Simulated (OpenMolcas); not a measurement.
# SF2 (sulfur difluoride): a chain of runs

Aim: the energy (HF/ANO-S-MB), then the excited states (CASSCF(2,2)/ANO-S-VDZP), then the excited states (CASPT2(2,2)/ANO-S-VDZP) of SF2 (sulfur difluoride). 

The results are computed with OpenMolcas 26.06.

## Step 1: The structure to begin with

SF2: 3 atoms, total charge 0, spin state singlet. As SMILES, `FSF`. The coordinates come from a PBE0-D4/def2-TZVP relaxation.

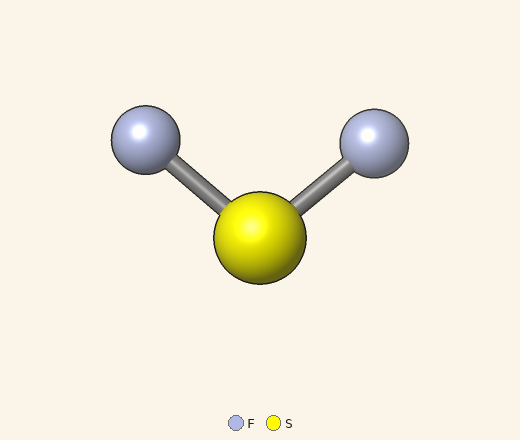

The structure, seen from a chosen angle (fluorine light blue, sulfur yellow).

## Step 2: The energy at HF/ANO-S-MB (run 1)

File input.xyz:

```xyz
3

F      0.440140     1.116450     0.365400
S     -0.601990     0.126530    -0.315250
F      0.161840    -1.242970    -0.050150
```

File step1.inp:

```
* F2S Hartree-Fock

&GATEWAY
 Coord=input.xyz
 Basis=ANO-S-MB
 Group=NoSym

&SEWARD

&SCF
 PrOrbitals=0
```

Command:

```sh
$ export MOLCAS_MEM=1860
$ pymolcas step1.inp > step1.log
```

The program printed:

```text
--- Start Module: gateway ---
[...]
--- Stop Module: gateway /rc=_RC_ALL_IS_WELL_ ---
--- Start Module: seward ---
[...]
      Basis functions           19
--- Stop Module: seward /rc=_RC_ALL_IS_WELL_ ---
[...]
--- Start Module: scf ---
[...]
       Convergence after   9 Iterations
[...]
::    Total SCF energy                               -596.1559705642
[...]
      Total spin, S                                     0.0000000000
[...]
      Total electronic charge=   34.000000
      Total            charge=   -0.000000
[...]
      Dipole Moment (debye):
      Origin of the operator (angstrom)=   -0.1116    0.0235   -0.0585
                   X= -1.3123E+00               Y=  2.7581E-01               Z= -6.8721E-01           Total=  1.5068E+00
      Quadrupole Moment (debye*angstrom):
[...]
--- Stop Module: scf /rc=_RC_ALL_IS_WELL_ ---
[...]
```

It took 2.9 s on 1 thread of Arm Neoverse N1, shared host; peak memory 0.37 GiB.

## Step 3: The vertical excitations at CASSCF(2,2)/ANO-S-VDZP (RICD fitting, 3 states averaged) (run 2)

input.xyz is that of step 2.

File step2.input:

```
&GATEWAY
 Coord
 input.xyz
 Basis
 ANO-S-MB
 Group
 NoSym

&SEWARD

&RASSCF
 FileOrb
 $CurrDir/step1.ScfOrb
 Spin
 1
 Nactel
 2 0 0
 Inactive
 16
 Ras2
 2
 CIRoot
 3 3 1
 OrbListing
 Nothing
>>> COPY $Project.RunFile RUNFIL1
>>> COPY $Project.RasOrb INPORB

&GATEWAY
 Coord
 input.xyz
 Basis
 ANO-S-VDZP
 Group
 NoSym
 RICD

&SEWARD
>>> COPY $Project.RunFile RUNFIL2

&EXPBAS

&RASSCF
 FileOrb
 $Project.ExpOrb
 Spin
 1
 Nactel
 2 0 0
 Inactive
 16
 Ras2
 2
 CIRoot
 3 3 1
 OrbListing
 Nothing
```

Command:

```sh
$ export MOLCAS_MEM=1860
$ pymolcas step2.input > step2.log
```

The program printed:

```text
--- Start Module: gateway ---
[...]
--- Stop Module: gateway /rc=_RC_ALL_IS_WELL_ ---
[...]
      Basis functions           19
[...]
      Number of active orbitals                  2
[...]
      Spin quantum number                      0.0
[...]
      Active orbitals                            2
[...]
      Number of CSFs                             3
[...]
      Number of root(s) required                 3
[...]
      Convergence after 11 iterations
[...]
      Natural orbitals and occupation numbers for root  1
      sym 1:   0.003049   1.996951
      Natural orbitals and occupation numbers for root  2
      sym 1:   1.000000   1.000000
      Natural orbitals and occupation numbers for root  3
      sym 1:   0.003049   1.996951
      ************************************************************************************************************************
      *                                                    Final results                                                     *
[...]
::    RASSCF root number  1 Total energy:   -596.15568721
::    RASSCF root number  2 Total energy:   -595.94352022
::    RASSCF root number  3 Total energy:   -595.69184879
[...]
      Basis functions           46
[...]
--- Start Module: expbas ---
[...]
--- Start Module: rasscf ---
[...]
      Convergence after 12 iterations
[...]
      Natural orbitals and occupation numbers for root  1
      sym 1:   1.993413   0.006587
      Natural orbitals and occupation numbers for root  2
      sym 1:   1.000000   1.000000
      Natural orbitals and occupation numbers for root  3
      sym 1:   0.006587   1.993413
[...]
::    RASSCF root number  1 Total energy:   -596.38277727
::    RASSCF root number  2 Total energy:   -596.24062477
::    RASSCF root number  3 Total energy:   -596.03831298
[...]
      Total electronic charge=   34.000000
      Total            charge=   -0.000000
[...]
```

Run time: 9.3 s. Hardware: 1 thread of Arm Neoverse N1, shared host; peak memory 0.37 GiB.

The roots found:

```tsv
excited state	energy (eV)
1	3.868
2	9.373
```

## Step 4: The vertical excitations at CASPT2(2,2)/ANO-S-VDZP (RICD fitting, ipea shift 0.25 Eh, pt2 variant MS, 3 states averaged) (run 3)

input.xyz is that of step 3.

File step3.input:

```
* F2S CASPT2

&GATEWAY
 Coord=input.xyz
 Basis=ANO-S-VDZP
 Group=NoSym
 RICD

&SEWARD

&RASSCF
 FileOrb=$CurrDir/step2.RasOrb
 Spin=1
 Nactel=2 0 0
 Inactive=16
 Ras2=2
 CIRoot=3 3 1
 OrbListing=Nothing

&CASPT2
 Multistate=all
 Imaginary=0.2

&RASSI
 NrOfJobIphs=1 all
 IphNames
 JOBMIX
 EJob
```

Command:

```sh
$ export MOLCAS_MEM=1860
$ pymolcas step3.input > step3.log
```

The program printed:

```text
--- Start Module: gateway ---
[...]
      Basis functions           46
[...]
      Number of active orbitals                  2
[...]
      Spin quantum number                      0.0
[...]
      Active orbitals                            2
[...]
      Number of CSFs                             3
[...]
      Number of root(s) required                 3
[...]
      Convergence after  4 iterations
[...]
      printout of CI-coefficients larger than  0.05 for root  1
      energy=    -596.382777
      conf/sym  11     Coeff  Weight
             1  20   0.08825 0.00779
             2  ud   0.51487 0.26509
             3  02   0.85272 0.72713
[...]
      Natural orbitals and occupation numbers for root  1
      sym 1:   0.006587   1.993413
      Natural orbitals and occupation numbers for root  2
      sym 1:   1.000000   1.000000
      Natural orbitals and occupation numbers for root  3
      sym 1:   1.993413   0.006587
      ************************************************************************************************************************
      *                                                    Final results                                                     *
[...]
::    RASSCF root number  1 Total energy:   -596.38277717
::    RASSCF root number  2 Total energy:   -596.24062483
[...]
      Dipole Moment (debye):
      Origin of the operator (angstrom)=   -0.1116    0.0235   -0.0585
                   X= -3.4632E-01               Y=  7.2738E-02               Z= -1.8137E-01           Total=  3.9765E-01
      Quadrupole Moment (debye*angstrom):
[...]
--- Start Module: caspt2 ---
[...]
::    MS-CASPT2 Root  3     Total energy:   -596.60084763
[...]
::    RASSI State    1     Total energy:    -596.91300290205436
::    RASSI State    2     Total energy:    -596.78904950467881
::    RASSI State    3     Total energy:    -596.60084762500719
[...]
```

It took 5.7 s on 1 thread of Arm Neoverse N1, shared host; peak memory 0.083 GiB.

The roots found:

```tsv
excited state	energy (eV)	strength
1	3.373	0.0000
2	8.494	0.0002
```

## Step 5: Results

```
                                                                        quantity          value
                                                run 1, HF/ANO-S-MB: total energy  -596.15597 Eh
                                               run 1, HF/ANO-S-MB: dipole moment         1.51 D
                                                 run 1, HF/ANO-S-MB: HOMO energy      -12.18 eV
                                                 run 1, HF/ANO-S-MB: LUMO energy        3.34 eV
                                               run 1, HF/ANO-S-MB: HOMO–LUMO gap       15.52 eV
                  run 2, CASSCF(2,2)/ANO-S-VDZP: energy of the lowest of 3 roots  -596.38278 Eh
                   run 2, CASSCF(2,2)/ANO-S-VDZP: dipole moment (CASSCF density)         2.10 D
run 2, CASSCF(2,2)/ANO-S-VDZP: lowest excitation energy within this active space        3.87 eV
                  run 3, CASPT2(2,2)/ANO-S-VDZP: energy of the lowest of 3 roots  -596.91300 Eh
                   run 3, CASPT2(2,2)/ANO-S-VDZP: dipole moment (CASSCF density)         2.10 D
run 3, CASPT2(2,2)/ANO-S-VDZP: lowest excitation energy within this active space        3.37 eV
```

What this shows: Mulliken charges (run 1, HF/ANO-S-MB) run from -0.39 on F1 to +0.78 on S2.
